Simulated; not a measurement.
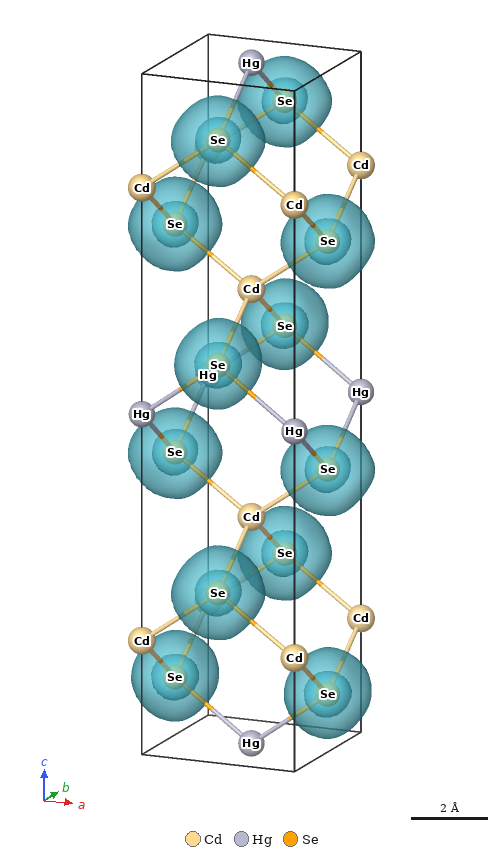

Figure. Cd2HgSe3. Isosurface of the electron localisation function at 0.7 (cyan), seen slightly off an axis. Only the valence region is drawn (cores and ρ < 0.01 e/Å³ removed). Sticks mark near contacts.

Space group I-4m2; a structure generated by program, which may or may not match a known phase.

Computed with DFT PBE, scalar-relativistic, plane waves, PAW.

### Describe the localisation domains.

The ELF exceeds this value in six regions wrapped around Se (the valence shell of each), counted in one cell of 12 atoms. Regions shared between cells count once.

Values along some short contacts:
Cd–Se (2.68 Å): the ELF is about 0.40 at the midpoint and 0.15 at its lowest between the atoms. Hg–Se (2.71 Å): the ELF is about 0.35 at the midpoint and 0.20 at its lowest between the atoms.

The PBE single point behind this (6 atoms in its input) took 70 s (wall time) on 4 threads of AMD EPYC 9R45 (Zen 5), with a peak memory of 2.5 GiB. The host was shared, and the program was a development build.
